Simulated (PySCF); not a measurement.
# CeF3: ligand-field states

Aim: compute the ligand-field states of CeF3.

Computed with PySCF 2.14.0 and routines of our own; the level stands in each step. Atoms count from 0.

### 1 The system as given

4 atoms, charge 0, states of the metal's open shell are computed; geometry from: model geometry, bond lengths from ionic radii.

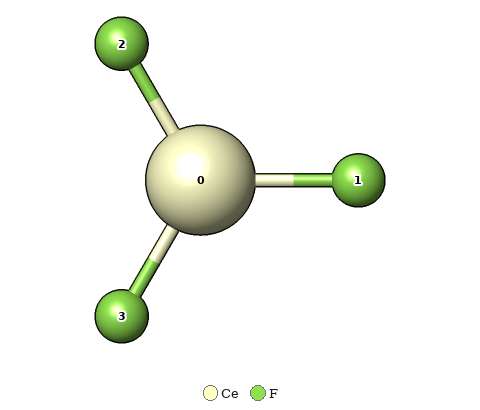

The starting geometry (cerium light yellow, fluorine green); sticks join atoms by distance alone.

### 2 Ligand-field states: state-averaged CASSCF

Job settings and geometry (Å):

```
{"job": {"kind": "lf", "basis": {"metal": "x2c-TZVPall", "ligand": "x2c-SVPall"}, "nevpt": true}, "charge": 0, "metal": "Ce", "open_shell": "f1"}
Ce     0.000000     0.000000     0.000000
F      2.130000     0.000000     0.000000
F     -1.065000     1.844634     0.000000
F     -1.065000    -1.844634     0.000000
```

With the program's defaults for keys left out, this is: state-averaged CASSCF of the metal f shell, SC-NEVPT2 on the averaged canonical orbitals, state-interaction spin-orbit coupling.

Command:

```bash
$ OMP_NUM_THREADS=1 python lf_run.py task.json out
```

One launch serves the whole session: the jobs run in the order shown.

Log:

```text
basis functions 146, electrons 85, active (1e, 7o)
stage 1: DIIS on the effective Fock matrix, level shift 0.30
cycle   1  E = -9155.1238957791  dE = -9.155e+03  max|g| = 4.551e-01
cycle   2  E = -9155.3010674774  dE = -1.772e-01  max|g| = 1.541e-01
cycle   3  E = -9155.3156119611  dE = -1.454e-02  max|g| = 4.083e-02
cycle   4  E = -9155.3187723956  dE = -3.160e-03  max|g| = 2.077e-02
cycle   5  E = -9155.3198102625  dE = -1.038e-03  max|g| = 1.376e-02
cycle   6  E = -9155.3203025705  dE = -4.923e-04  max|g| = 9.385e-03
cycle   7  E = -9155.3205680607  dE = -2.655e-04  max|g| = 5.092e-03
cycle   8  E = -9155.3207308892  dE = -1.628e-04  max|g| = 2.772e-03
cycle   9  E = -9155.3207982726  dE = -6.738e-05  max|g| = 1.527e-03
cycle  10  E = -9155.3208376792  dE = -3.941e-05  max|g| = 1.305e-03
[... 3 cycles left out ...]
cycle  14  E = -9155.3208579238  dE = -4.669e-07  max|g| = 2.409e-04
cycle  15  E = -9155.3208580319  dE = -1.081e-07  max|g| = 1.799e-04
cycle  16  E = -9155.3208580561  dE = -2.429e-08  max|g| = 1.410e-04
cycle  17  E = -9155.3208580626  dE = -6.439e-09  max|g| = 1.054e-04
cycle  18  E = -9155.3208580696  dE = -6.992e-09  max|g| = 6.474e-05
cycle  19  E = -9155.3208580753  dE = -5.741e-09  max|g| = 4.531e-05
cycle  20  E = -9155.3208580772  dE = -1.912e-09  max|g| = 2.613e-05
cycle  21  E = -9155.3208580780  dE = -7.258e-10  max|g| = 1.582e-05
cycle  22  E = -9155.3208580783  dE = -3.602e-10  max|g| = 1.247e-05
cycle  23  E = -9155.3208580785  dE = -1.492e-10  max|g| = 6.768e-06
converged average energy = -9155.3208580785

 mult deg   label        CASSCF/cm-1   NEVPT2/cm-1
   2   1   2A2''               0.0           0.0
   2   2   2E'               261.9         241.3
   2   2   2E''              349.9         338.7
   2   1   2A1'             2305.2        2287.4
   2   1   2A2'             2203.8        2483.2

spin-orbit levels / cm-1
      0.00  x2  2E' 0.52 2A2'' 0.48
    194.79  x2  2E'' 0.70 2E' 0.30
   1562.22  x2  2E'' 0.61 2A1' 0.21 2A2' 0.18
   2331.95  x2  2A2'' 0.52 2E' 0.48
   2492.43  x2  2E' 0.70 2E'' 0.30
   3248.50  x2  2E'' 0.39 2A1' 0.35 2A2' 0.26
   4611.32  x2  2A2' 0.56 2A1' 0.44
```

Wall time 18 s (1 thread of Arm Neoverse V1, shared host); peak memory 0.35 GiB.

Warnings kept with the result: spin Hamiltonian not valid, low-lying orbital states.

From this job:

| quantity | value |
| --- | --- |
| spin-orbit constant ζ | 670 cm⁻¹ |

Powder susceptibility:

| T (K) | χT (cm³ K/mol) | μ(eff) |
| --- | --- | --- |
| 2 | 0.415 | 1.82 |
| 5 | 0.423 | 1.84 |
| 10 | 0.436 | 1.87 |
| 20 | 0.462 | 1.92 |
| 30 | 0.488 | 1.98 |
| 50 | 0.539 | 2.08 |
| 75 | 0.594 | 2.18 |
| 100 | 0.632 | 2.25 |
| 150 | 0.677 | 2.33 |
| 200 | 0.698 | 2.36 |
| 250 | 0.709 | 2.38 |
| 300 | 0.718 | 2.40 |

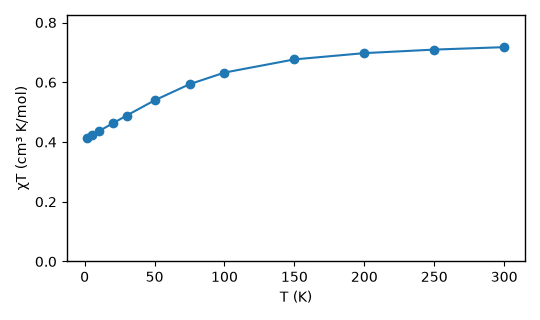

χT against temperature.

### 3 Ligand-field states: state-averaged CASSCF (basis x2c-TZVPall)

Job settings and geometry (Å):

```
{"job": {"kind": "lf", "basis": "x2c-TZVPall", "nevpt": true}, "charge": 0, "metal": "Ce", "open_shell": "f1"}
Ce     0.000000     0.000000     0.000000
F      2.130000     0.000000     0.000000
F     -1.065000     1.844634     0.000000
F     -1.065000    -1.844634     0.000000
```

With the program's defaults for keys left out, this is: state-averaged CASSCF of the metal f shell, SC-NEVPT2 on the averaged canonical orbitals, state-interaction spin-orbit coupling.

Log:

```text
basis functions 197, electrons 85, active (1e, 7o)
stage 1: DIIS on the effective Fock matrix, level shift 0.30
cycle   1  E = -9155.4874842849  dE = -9.155e+03  max|g| = 4.273e-01
cycle   2  E = -9155.6722769810  dE = -1.848e-01  max|g| = 1.644e-01
cycle   3  E = -9155.6883714371  dE = -1.609e-02  max|g| = 4.525e-02
cycle   4  E = -9155.6915195685  dE = -3.148e-03  max|g| = 2.034e-02
cycle   5  E = -9155.6924730672  dE = -9.535e-04  max|g| = 1.346e-02
cycle   6  E = -9155.6929381872  dE = -4.651e-04  max|g| = 8.257e-03
cycle   7  E = -9155.6932060291  dE = -2.678e-04  max|g| = 5.056e-03
cycle   8  E = -9155.6933594109  dE = -1.534e-04  max|g| = 2.743e-03
cycle   9  E = -9155.6934308007  dE = -7.139e-05  max|g| = 1.496e-03
cycle  10  E = -9155.6934714676  dE = -4.067e-05  max|g| = 1.359e-03
cycle  11  E = -9155.6934852277  dE = -1.376e-05  max|g| = 8.942e-04
cycle  12  E = -9155.6934915333  dE = -6.306e-06  max|g| = 6.387e-04
cycle  13  E = -9155.6934933653  dE = -1.832e-06  max|g| = 4.362e-04
cycle  14  E = -9155.6934938746  dE = -5.093e-07  max|g| = 2.289e-04
cycle  15  E = -9155.6934939924  dE = -1.178e-07  max|g| = 1.709e-04
cycle  16  E = -9155.6934940191  dE = -2.664e-08  max|g| = 1.405e-04
cycle  17  E = -9155.6934940265  dE = -7.372e-09  max|g| = 9.330e-05
cycle  18  E = -9155.6934940320  dE = -5.513e-09  max|g| = 6.068e-05
cycle  19  E = -9155.6934940359  dE = -3.918e-09  max|g| = 3.665e-05
cycle  20  E = -9155.6934940375  dE = -1.653e-09  max|g| = 1.827e-05
cycle  21  E = -9155.6934940383  dE = -7.840e-10  max|g| = 9.943e-06
converged average energy = -9155.6934940383

 mult deg   label        CASSCF/cm-1   NEVPT2/cm-1
   2   1   2A2''               0.0           0.0
   2   2   2E'               257.1         232.9
   2   2   2E''              341.6         334.8
   2   1   2A1'             2300.0        2240.8
   2   1   2A2'             2177.9        2404.7

spin-orbit levels / cm-1
      0.00  x2  2E' 0.52 2A2'' 0.48
    193.58  x2  2E'' 0.70 2E' 0.30
   1539.87  x2  2E'' 0.59 2A1' 0.21 2A2' 0.19
   2332.65  x2  2A2'' 0.52 2E' 0.48
   2490.01  x2  2E' 0.70 2E'' 0.30
   3215.27  x2  2E'' 0.41 2A1' 0.33 2A2' 0.26
   4551.69  x2  2A2' 0.55 2A1' 0.45
```

It took 20 s on 1 thread of Arm Neoverse V1, shared host; peak memory 0.51 GiB.

Warnings kept with the result: spin Hamiltonian not valid, low-lying orbital states.

Key values:

| quantity | value |
| --- | --- |
| spin-orbit constant ζ | 670 cm⁻¹ |

Powder susceptibility:

| T (K) | χT (cm³ K/mol) | μ(eff) |
| --- | --- | --- |
| 2 | 0.416 | 1.82 |
| 20 | 0.463 | 1.93 |
| 100 | 0.634 | 2.25 |
| 300 | 0.718 | 2.40 |

### 4 Ligand-field states: state-averaged CASSCF (shift 1.0)

Job settings and geometry (Å):

```
{"job": {"kind": "lf", "basis": {"metal": "x2c-TZVPall", "ligand": "x2c-SVPall"}, "nevpt": true, "shift": 1.0}, "charge": 0, "metal": "Ce", "open_shell": "f1"}
Ce     0.000000     0.000000     0.000000
F      2.130000     0.000000     0.000000
F     -1.065000     1.844634     0.000000
F     -1.065000    -1.844634     0.000000
```

Method: state-averaged CASSCF of the metal f shell, SC-NEVPT2 on the averaged canonical orbitals, state-interaction spin-orbit coupling.

Log:

```text
basis functions 146, electrons 85, active (1e, 7o)
stage 1: DIIS on the effective Fock matrix, level shift 1.00
cycle   1  E = -9155.1238957791  dE = -9.155e+03  max|g| = 4.551e-01
cycle   2  E = -9155.2937978579  dE = -1.699e-01  max|g| = 1.372e-01
cycle   3  E = -9155.3091210670  dE = -1.532e-02  max|g| = 8.099e-02
cycle   4  E = -9155.3142444634  dE = -5.123e-03  max|g| = 4.599e-02
cycle   5  E = -9155.3172389532  dE = -2.994e-03  max|g| = 3.502e-02
cycle   6  E = -9155.3188275733  dE = -1.589e-03  max|g| = 2.887e-02
cycle   7  E = -9155.3196412978  dE = -8.137e-04  max|g| = 2.368e-02
cycle   8  E = -9155.3201958371  dE = -5.545e-04  max|g| = 1.915e-02
cycle   9  E = -9155.3205029196  dE = -3.071e-04  max|g| = 1.529e-02
cycle  10  E = -9155.3206729419  dE = -1.700e-04  max|g| = 1.218e-02
cycle  11  E = -9155.3207581170  dE = -8.518e-05  max|g| = 9.609e-03
...
cycle  32  E = -9155.3208580627  dE = -1.090e-08  max|g| = 6.817e-05
cycle  33  E = -9155.3208580705  dE = -7.767e-09  max|g| = 5.312e-05
cycle  34  E = -9155.3208580742  dE = -3.691e-09  max|g| = 4.121e-05
cycle  35  E = -9155.3208580761  dE = -1.963e-09  max|g| = 3.167e-05
cycle  36  E = -9155.3208580773  dE = -1.170e-09  max|g| = 2.442e-05
cycle  37  E = -9155.3208580779  dE = -6.257e-10  max|g| = 2.072e-05
cycle  38  E = -9155.3208580782  dE = -3.256e-10  max|g| = 1.697e-05
cycle  39  E = -9155.3208580784  dE = -1.419e-10  max|g| = 1.465e-05
cycle  40  E = -9155.3208580785  dE = -7.276e-11  max|g| = 1.247e-05
stage 2: quasi-Newton rotations from the point of smallest gradient
cycle  42  E = -9155.3208580786  dE = -1.655e-10  max|g| = 2.337e-06
converged average energy = -9155.3208580786

 mult deg   label        CASSCF/cm-1   NEVPT2/cm-1
   2   1   2A2''               0.0           0.0
   2   2   2E'               261.9         241.4
   2   2   2E''              349.9         338.8
   2   1   2A1'             2305.2        2287.5
   2   1   2A2'             2203.7        2483.2

spin-orbit levels / cm-1
      0.00  x2  2E' 0.52 2A2'' 0.48
    194.85  x2  2E'' 0.70 2E' 0.30
   1562.30  x2  2E'' 0.61 2A1' 0.21 2A2' 0.18
   2331.95  x2  2A2'' 0.52 2E' 0.48
   2492.47  x2  2E' 0.70 2E'' 0.30
   3248.58  x2  2E'' 0.39 2A1' 0.35 2A2' 0.26
   4611.39  x2  2A2' 0.56 2A1' 0.44
```

It took 16 s on 1 thread of Arm Neoverse V1, shared host; peak memory 0.36 GiB.

Warnings kept with the result: spin Hamiltonian not valid, low-lying orbital states.

Key values:

| quantity | value |
| --- | --- |
| spin-orbit constant ζ | 670 cm⁻¹ |

Powder susceptibility:

| T (K) | χT (cm³ K/mol) | μ(eff) |
| --- | --- | --- |
| 2 | 0.415 | 1.82 |
| 20 | 0.462 | 1.92 |
| 100 | 0.632 | 2.25 |
| 300 | 0.718 | 2.40 |

### 5 Ligand field across the series

From the NEVPT2 states (cm⁻¹; the spread is that of the fitted one-electron ligand-field levels):

| step | setting | ground state | next state | orbital spread | ζ | μ(eff), 300 K |
| --- | --- | --- | --- | --- | --- | --- |
| 2 | as given | 2A2'' | 2E' at 241 | 2483 | 670 | 2.40 |
| 3 | basis x2c-TZVPall | 2A2'' | 2E' at 233 | 2405 | 670 | 2.40 |
| 4 | shift 1.0 | 2A2'' | 2E' at 241 | 2483 | 670 | 2.40 |

### 6 What came out

```
                                                         quantity       value
            spin-orbit constant ζ (step 2, state-averaged CASSCF)    670 cm⁻¹
ground multiplicity, μ(eff) at 300 K (step 2, 3 donors at 2.13 Å)  2, 2.40 μB
ground multiplicity, μ(eff) at 300 K (step 3, 3 donors at 2.13 Å)  2, 2.40 μB
ground multiplicity, μ(eff) at 300 K (step 4, 3 donors at 2.13 Å)  2, 2.40 μB
```

What this shows: In step 2, χT goes from 0.41 at 2 K to 0.72 cm³ K/mol at 300 K, as higher levels fill or mix in.
